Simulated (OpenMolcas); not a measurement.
# Pr³⁺ complex: multiconfigurational calculation

Pr³⁺ with 6 ligands (Cl; octahedron, 2.88 Å), neutralised by 6 outer point charges of +0.5 e, whose field is part of the energies. Computed at this level: state-averaged CASSCF, active space 2 electrons in the shell 4f, basis ANO-RCC-VDZP on the metal and ANO-RCC-VDZP on the ligands, DKH2 scalar Hamiltonian, spin-orbit coupling by RASSI with atomic mean-field integrals (OpenMolcas).

The input:
```
&GATEWAY
Coord
7

Pr 0.0 0.0 0.0
Cl 2.880000 0.000000 0.000000
Cl 0.000000 2.880000 0.000000
Cl -2.880000 0.000000 0.000000
Cl 0.000000 -2.880000 0.000000
Cl 0.000000 0.000000 2.880000
Cl 0.000000 0.000000 -2.880000
Basis=Pr.ANO-RCC-VDZP,Cl.ANO-RCC-VDZP
Group=XYZ
NoMove
AngMom=0.0 0.0 0.0
AMFI
RICD
XField
3 Angstrom 0
5.680000 0.000000 0.000000 0.500000
0.000000 5.680000 0.000000 0.500000
0.000000 0.000000 5.680000 0.500000
&SEWARD
&RASSCF
FileOrb=start.orb
Symmetry=1
Spin=3
nActEl=2 0 0
Inactive=42 39
Ras2=0 7
CIRoot=21 21 1
SDav=21
CIMx=300
Iter=150 100
PrWF=0.3
OrbListing=Nothing
MaxOrb=0
LevShft=1.0
>>> COPY $Project.JobIph JOB001
&RASSCF
FileOrb=start.orb
Symmetry=1
Spin=1
nActEl=2 0 0
Inactive=42 39
Ras2=0 7
CIRoot=28 28 1
SDav=28
CIMx=300
Iter=150 100
PrWF=0.3
OrbListing=Nothing
MaxOrb=0
CIOnly
LevShft=1.0
>>> COPY $Project.JobIph JOB002
&RASSI
NrOfJobIphs=2 21 27
1 2 3 4 5 6 7 8 9 10 11 12 13 14 15 16 17 18 19 20 21
1 2 3 4 5 6 7 8 9 10 11 12 13 14 15 16 17 18 19 20 21 22 23 24 25 26 27
IphNames
JOB001
JOB002
EJob
SpinOrbit
DIPRint=1.0
SOCoupling=1000.0
Subsets=2
Property=9
'ANGMOM' 1 'ANGMOM' 2 'ANGMOM' 3 'MLTPL  1' 1 'MLTPL  1' 2 'MLTPL  1' 3
'AMFI' 1 'AMFI' 2 'AMFI' 3
SOProperty=3
'ANGMOM' 1 'ANGMOM' 2 'ANGMOM' 3
```

The file start.orb holds starting orbitals from an earlier step. A driver script formed the levels outside the program, from RASSI's spin-orbit matrix and the active-space energies, averaged over the components of each term or state.

Launched with:
```bash
OMP_NUM_THREADS=1 MOLCAS_MEM=2457 MOLCAS_PROJECT=a pymolcas a.inp > a.log  # once for each step of the input, in one work folder
```

Output (extracts):
```
--- SEWARD ---
Basis set label: PR.ANO-RCC...7S6P4D2F1G.

      Electronic valence basis set:
      ------------------
      Associated Effective Charge  59.000000 au
      Associated Actual Charge     59.000000 au
      Nuclear Model: Point charge

      Shell  nPrim  nBasis  Cartesian Spherical Contaminant
         s      25       7        X
         p      22       6        X
         d      15       4                 X
         f      11       2                 X
         g       4       1                 X
                  Relativistic Douglas-Kroll-Hess integrals:
                    - DKH order of Hamiltonian: 2
                    - DKH order of Properties : 0
                  Atomic mean-field integrals
--- RASSCF ---
Wave function specifications:
      -----------------------------

      Number of closed shell electrons         162
      Number of electrons in active shells       2
      Max number of holes in RAS1 space          0
      Max nr of electrons in RAS3 space          0
      Number of inactive orbitals               81
      Number of active orbitals                  7
      Number of secondary orbitals              88
      Spin quantum number                      1.0
      State symmetry                             1
Orbital specifications:
      -----------------------

      Symmetry species                           1   2
                                                ag  au
      Frozen orbitals                            0   0
      Inactive orbitals                         42  39
      Active orbitals                            0   7
      RAS1 orbitals                              0   0
      RAS2 orbitals                              0   7
      RAS3 orbitals                              0   0
      Secondary orbitals                        48  40
      Deleted orbitals                           0   0
      Number of basis functions                 90  86
      Number of CSFs                            21
      Number of root(s) required                21
      Iter CI   SX   CI       RASSCF       Energy    max ROT     max BLB   max BLB  Level Ln srch  Step   QN
          iter iter root      energy       change     param      element    value   shift minimum  type update
 Nr of preliminary CI iterations:   1
      Total energies have been shifted. Add               -11000.00 au
        1   1    9    0  -996.19377749    0.00E+00  -6.03E-02   42  45 1  1.80E-01*  0.74   0.00    SX    NO
        2   1    9    0  -996.54373166   -3.50E-01*  3.77E-02   42  45 1  1.11E-01*  0.82   0.00    SX    NO
        3   1    9    0  -996.60399213   -6.03E-02* -2.20E-02   42  45 1  6.59E-02*  0.85   0.00    SX    NO
        4   1    8    0  -996.61846852   -1.45E-02* -1.31E-02   42  45 1  3.99E-02*  0.87   0.00    SX    NO
        5   1    8    0  -996.62331968   -4.85E-03*  1.79E-02   42  45 1  2.49E-02*  0.87   2.50    LS   YES
        6   1    8    0  -996.62611687   -2.80E-03* -3.36E-03   17  54 2 -5.10E-03*  0.88   1.11    QN   YES
        7   1    8    0  -996.62646991   -3.53E-04* -2.36E-03   17  54 2 -3.10E-03*  0.88   1.71    LS   YES
        8   1    8    0  -996.62654405   -7.41E-05* -7.53E-04   33  78 2 -2.15E-03*  0.88   1.02    QN   YES
        9   1    7    0  -996.62658206   -3.80E-05* -3.82E-04   15  60 2 -9.44E-04*  0.88   1.51    LS   YES
       10   1    7    0  -996.62658694   -4.87E-06* -2.61E-04   17  57 2 -5.32E-04*  0.88   1.00    QN   YES
       11   1    6    0  -996.62659205   -5.11E-06*  1.99E-04   20  57 1 -3.59E-04*  0.88   1.76    LS   YES
       12   1    6    0  -996.62659322   -1.18E-06* -1.18E-04   33  78 2  2.96E-04*  0.88   1.00    QN   YES
       13   1    6    0  -996.62659388   -6.58E-07* -1.42E-04   20  57 1 -1.53E-04*  0.88   2.20    LS   YES
       14   1    6    0  -996.62659415   -2.69E-07* -2.58E-05   20  63 1 -6.15E-05   0.88   0.97    QN   YES
       15   1    5    0  -996.62659420   -4.72E-08* -1.90E-05   20  63 1 -3.24E-05   0.88   1.74    LS   YES
       16   1    5    0  -996.62659421   -1.22E-08*  1.13E-05   13  61 1  3.54E-05   0.88   1.08    QN   YES
       17   1    5    0  -996.62659422   -7.55E-09   9.36E-06    7  57 2  1.55E-05   0.88   1.49    QN   YES
      Convergence after 17 iterations
       18   1    5    0  -996.62659422   -2.74E-09   9.36E-06   13  61 1 -4.24E-06   0.88   1.49    QN   YES
      Natural orbitals and occupation numbers for root  1
      sym 2:   0.626629   0.323331  -0.000000   0.626629   0.050040   0.050040   0.323331
      Natural orbitals and occupation numbers for root  2
      sym 2:   0.050132   0.050132   0.626712  -0.000000   0.626712   0.323156   0.323156
      Natural orbitals and occupation numbers for root  3
      sym 2:  -0.000000   0.628589   0.052277   0.052277   0.319134   0.628589   0.319134
::    RASSCF root number  1 Total energy: -11996.65448539
::    RASSCF root number  2 Total energy: -11996.65448539
::    RASSCF root number  3 Total energy: -11996.65448539
::    RASSCF root number  4 Total energy: -11996.65358307
::    RASSCF root number  5 Total energy: -11996.65358307
::    RASSCF root number  6 Total energy: -11996.65358307
::    RASSCF root number  7 Total energy: -11996.65304345
::    RASSCF root number  8 Total energy: -11996.65304345
::    RASSCF root number  9 Total energy: -11996.65280393
::    RASSCF root number 10 Total energy: -11996.65280393
::    RASSCF root number 11 Total energy: -11996.65280393
::    RASSCF root number 12 Total energy: -11996.62707550
::    RASSCF root number 13 Total energy: -11996.62707550
::    RASSCF root number 14 Total energy: -11996.62707550
::    RASSCF root number 15 Total energy: -11996.62634118
::    RASSCF root number 16 Total energy: -11996.62634118
::    RASSCF root number 17 Total energy: -11996.62634118
::    RASSCF root number 18 Total energy: -11996.62576619
::    RASSCF root number 19 Total energy: -11996.52791944
::    RASSCF root number 20 Total energy: -11996.52791944
::    RASSCF root number 21 Total energy: -11996.52791944
--- RASSCF ---
Wave function specifications:
      -----------------------------

      Number of closed shell electrons         162
      Number of electrons in active shells       2
      Max number of holes in RAS1 space          0
      Max nr of electrons in RAS3 space          0
      Number of inactive orbitals               81
      Number of active orbitals                  7
      Number of secondary orbitals              88
      Spin quantum number                      0.0
      State symmetry                             1
Orbital specifications:
      -----------------------

      Symmetry species                           1   2
                                                ag  au
      Frozen orbitals                            0   0
      Inactive orbitals                         42  39
      Active orbitals                            0   7
      RAS1 orbitals                              0   0
      RAS2 orbitals                              0   7
      RAS3 orbitals                              0   0
      Secondary orbitals                        48  40
      Deleted orbitals                           0   0
      Number of basis functions                 90  86
      Number of CSFs                            28
      Number of root(s) required                28
      Iter CI   SX   CI       RASSCF       Energy    max ROT     max BLB   max BLB  Level Ln srch  Step   QN
          iter iter root      energy       change     param      element    value   shift minimum  type update
 Nr of preliminary CI iterations:   1
        1   1    0    0-11996.56335329    0.00E+00   0.00E+00   43  50 2 -4.89E-03*  0.00   0.00    SX    NO
      Natural orbitals and occupation numbers for root  1
      sym 2:   0.033723   0.000000   0.093836   0.161869   0.109895   0.972444   0.628233
      Natural orbitals and occupation numbers for root  2
      sym 2:   1.034514   0.000000   0.171260   0.040905   0.158115   0.503984   0.091222
      Natural orbitals and occupation numbers for root  3
      sym 2:  -0.000000   0.470713   0.264848   0.264438   0.264438   0.264848   0.470714
::    RASSCF root number  1 Total energy: -11996.62338887
::    RASSCF root number  2 Total energy: -11996.62338887
::    RASSCF root number  3 Total energy: -11996.62322238
::    RASSCF root number  4 Total energy: -11996.62322238
::    RASSCF root number  5 Total energy: -11996.62322238
::    RASSCF root number  6 Total energy: -11996.62301010
::    RASSCF root number  7 Total energy: -11996.62224601
::    RASSCF root number  8 Total energy: -11996.62224601
::    RASSCF root number  9 Total energy: -11996.62224601
::    RASSCF root number 10 Total energy: -11996.55934016
::    RASSCF root number 11 Total energy: -11996.55934016
::    RASSCF root number 12 Total energy: -11996.55934016
::    RASSCF root number 13 Total energy: -11996.55772886
::    RASSCF root number 14 Total energy: -11996.55772886
::    RASSCF root number 15 Total energy: -11996.53960767
::    RASSCF root number 16 Total energy: -11996.53935924
::    RASSCF root number 17 Total energy: -11996.53935924
::    RASSCF root number 18 Total energy: -11996.53935924
::    RASSCF root number 19 Total energy: -11996.53905641
::    RASSCF root number 20 Total energy: -11996.53905641
::    RASSCF root number 21 Total energy: -11996.53905641
::    RASSCF root number 22 Total energy: -11996.53809846
::    RASSCF root number 23 Total energy: -11996.53759617
::    RASSCF root number 24 Total energy: -11996.53759617
::    RASSCF root number 25 Total energy: -11996.53759617
::    RASSCF root number 26 Total energy: -11996.53743443
::    RASSCF root number 27 Total energy: -11996.53743443
::    RASSCF root number 28 Total energy: -11996.37361106
--- RASSI ---
SPIN-FREE ENERGIES:
  (Shifted by EMIN (a.u.) =     -11996.6544853873)

 SF State       Relative EMIN(au)   Rel lowest level(eV)    D:o, cm**(-1)

     1             0.0000000000        0.0000000000              0.0000
     2             0.0000000000        0.0000000000              0.0000
     3             0.0000000000        0.0000000000              0.0000
     4             0.0009023200        0.0245533774            198.0363
     5             0.0009023200        0.0245533774            198.0363
     6             0.0009023200        0.0245533774            198.0363
     7             0.0014419419        0.0392372368            316.4697
     8             0.0014419419        0.0392372368            316.4697
     9             0.0016814600        0.0457548581            369.0378
    10             0.0016814600        0.0457548581            369.0378
    11             0.0016814600        0.0457548581            369.0378
    12             0.0274098843        0.7458609478           6015.7742
    13             0.0274098843        0.7458609478           6015.7742
    14             0.0274098843        0.7458609478           6015.7742
    15             0.0281442027        0.7658427693           6176.9385
    16             0.0281442027        0.7658427693           6176.9385
    17             0.0281442027        0.7658427693           6176.9385
    18             0.0287191953        0.7814891155           6303.1348
    22             0.0310965408        0.8461799820           6824.9018
    23             0.0310965408        0.8461799820           6824.9018
    24             0.0312630280        0.8507103308           6861.4416
    25             0.0312630280        0.8507103308           6861.4416
    26             0.0312630280        0.8507103308           6861.4416
    27             0.0314753044        0.8564866666           6908.0308
    28             0.0322393947        0.8772786202           7075.7293
    29             0.0322393947        0.8772786202           7075.7293
    30             0.0322393947        0.8772786202           7075.7293
    31             0.0951452523        2.5890342097          20881.9692
    32             0.0951452523        2.5890342097          20881.9692
    33             0.0951452523        2.5890342097          20881.9692
    34             0.0967565428        2.6328796570          21235.6066
    35             0.0967565428        2.6328796570          21235.6066
    36             0.1148777336        3.1259823797          25212.7482
    37             0.1151261724        3.1327427436          25267.2742
    38             0.1151261724        3.1327427436          25267.2742
    39             0.1151261724        3.1327427436          25267.2742
    40             0.1154289974        3.1409830323          25333.7367
    41             0.1154289974        3.1409830323          25333.7367
    42             0.1154289974        3.1409830323          25333.7367
    43             0.1163869507        3.1670502687          25543.9831
Eigenvalues of complex Hamiltonian:
   -----------------------------------
  (Shifted by EMIN (a.u.) =     -11996.6544853873)

 SO State       Relative EMIN(au)   Rel lowest level(eV)    D:o, cm**(-1)

     1            -0.0120307145        0.0000000000              0.0000
     2            -0.0114601960        0.0155245990            125.2143
     3            -0.0114601960        0.0155245990            125.2143
     4            -0.0114601961        0.0155245971            125.2143
     5            -0.0110477502        0.0267478216            215.7357
     6            -0.0110477503        0.0267478208            215.7357
     7            -0.0104840241        0.0420875901            339.4593
     8            -0.0104840241        0.0420875900            339.4593
     9            -0.0104840241        0.0420875899            339.4593
    10            -0.0013883434        0.2895936722           2335.7305
    11            -0.0013883433        0.2895936741           2335.7305
    12            -0.0013883434        0.2895936719           2335.7305
    13            -0.0010552459        0.2986577154           2408.8369
    14            -0.0010552459        0.2986577154           2408.8369
    15            -0.0010552459        0.2986577168           2408.8369
    16            -0.0005411635        0.3126466106           2521.6650
    17            -0.0005411636        0.3126466095           2521.6650
    18            -0.0003698938        0.3173070964           2559.2543
    19            -0.0003698938        0.3173070966           2559.2543
    20            -0.0003698938        0.3173070966           2559.2543
    21             0.0092209155        0.5782863126           4664.1937
    22             0.0092209155        0.5782863141           4664.1937
    23             0.0093277763        0.5811941426           4687.6469
    24             0.0093277763        0.5811941429           4687.6469
    25             0.0093277762        0.5811941410           4687.6469
    26             0.0098567950        0.5955894751           4803.7531
    27             0.0102769379        0.6070221459           4895.9638
    28             0.0102769379        0.6070221456           4895.9638
    29             0.0102769379        0.6070221454           4895.9638
    30             0.0104745255        0.6123987793           4939.3293
    31             0.0104745255        0.6123987793           4939.3293
    32             0.0104745255        0.6123987792           4939.3293
    33             0.0106253514        0.6165029623           4972.4317
    34             0.0193074626        0.8527552421           6877.9349
    35             0.0193074626        0.8527552417           6877.9349
    36             0.0196375110        0.8617363161           6950.3721
    37             0.0196375110        0.8617363160           6950.3721
    38             0.0196375110        0.8617363163           6950.3721
    39             0.0256753872        1.0260352977           8275.5328
    40             0.0256753872        1.0260352977           8275.5328
    41             0.0256753872        1.0260352979           8275.5328
Weights of the five most important spin-orbit-free states for each spin-orbit state.

 SO State  Total energy (au)           Spin-free states, spin, and weights
 -------------------------------------------------------------------------------------------------------
    1        -0.012031       1 1.0  0.3247    2 1.0  0.3247    3 1.0  0.3247   27 0.0  0.0242    9 1.0  0.0003
    2        -0.011460       3 1.0  0.2190    1 1.0  0.2062    6 1.0  0.1989    5 1.0  0.1897    8 1.0  0.1107
    3        -0.011460       3 1.0  0.2190    2 1.0  0.2062    6 1.0  0.1990    4 1.0  0.1898    8 1.0  0.0942
    4        -0.011460       2 1.0  0.2190    1 1.0  0.2190    5 1.0  0.1991    4 1.0  0.1988    7 1.0  0.1363
    5        -0.011048       6 1.0  0.3683    5 1.0  0.1681   11 1.0  0.1653   10 1.0  0.1016    2 1.0  0.0719
    6        -0.011048       4 1.0  0.3441    5 1.0  0.2164    9 1.0  0.1747   10 1.0  0.0827    3 1.0  0.0767
    7        -0.010484       8 1.0  0.3776   11 1.0  0.2871   10 1.0  0.2834   29 0.0  0.0248    2 1.0  0.0094
    8        -0.010484       7 1.0  0.3139    9 1.0  0.2871   10 1.0  0.2856    8 1.0  0.0671   30 0.0  0.0248
    9        -0.010484      11 1.0  0.2855    9 1.0  0.2835    7 1.0  0.2542    8 1.0  0.1268   28 0.0  0.0248
   10        -0.001388       3 1.0  0.2721    1 1.0  0.2720    6 1.0  0.1857    5 1.0  0.1855    8 1.0  0.0642
   11        -0.001388       2 1.0  0.2721    1 1.0  0.2718    5 1.0  0.1858    4 1.0  0.1857    7 1.0  0.0774
   12        -0.001388       2 1.0  0.2720    3 1.0  0.2718    6 1.0  0.1858    4 1.0  0.1855    8 1.0  0.0522
```

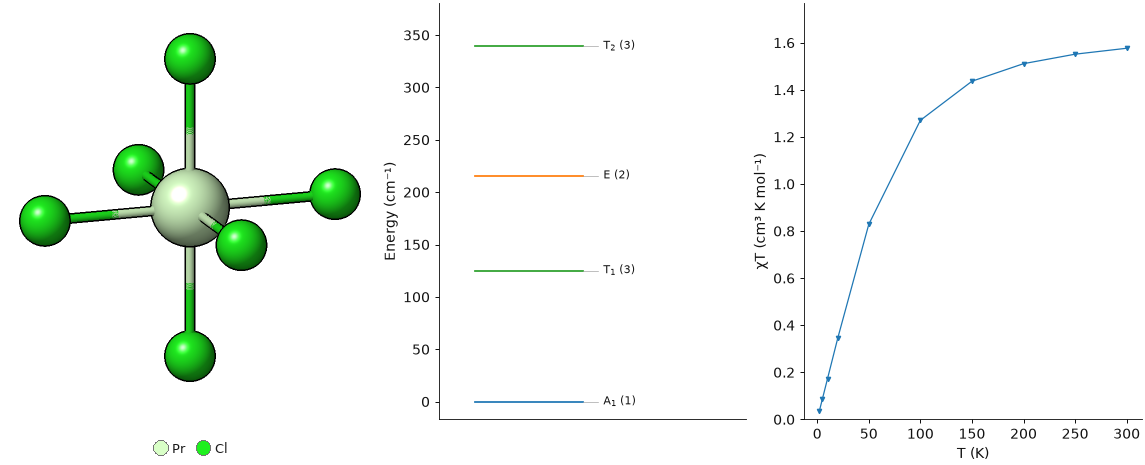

*Pr³⁺ (4f²) with 6 ligands, Cl⁻, at 2.88 Å (arrangement: octahedron, Oh), neutralised by outer point charges of +0.5 e, and its levels and susceptibility. Labels give the representation in O, Td, D4 or D3 as the site allows (double group for half-integer spin) where it could be assigned and, in brackets, the degeneracy; spin-free states, where drawn, share the zero of the spin-orbit levels. Powder susceptibility by Van Vleck's formula.*

The ground level is A₁, non-degenerate, 98 % from states of spin multiplicity 3 (of the 28 states of multiplicity 1, 27 enter the spin-orbit step), effective J = 4.01, with |mJ| = 0 the largest share (58 %). The next level lies at 125 cm⁻¹ (T₁). The lowest J multiplet spreads over 339 cm⁻¹. χT is 0.0347 cm³ K mol⁻¹ at 2 K and 1.58 at 300 K, an effective moment of 3.55 μB. The active orbitals hold 100 % metal character (Löwdin), and the Mulliken charge of the metal is +2.09.

Key numbers:

- outcome: converged
- energy of the lowest spin-free term: −11996.65449 hartree
- energy of the lowest spin-orbit level: −11996.66652 hartree
- largest spread among components of a term: 0.0 cm⁻¹
- hardware: 1 thread of Arm Neoverse V2, 24 GiB of memory available, shared host
- wall time: 33 s
- peak memory: 0.6 GiB

Remarks:

Without dynamic correlation the splittings between terms come out too large, often by 20 to 50 %. Caveats: distances are set from ionic radii, not optimised.
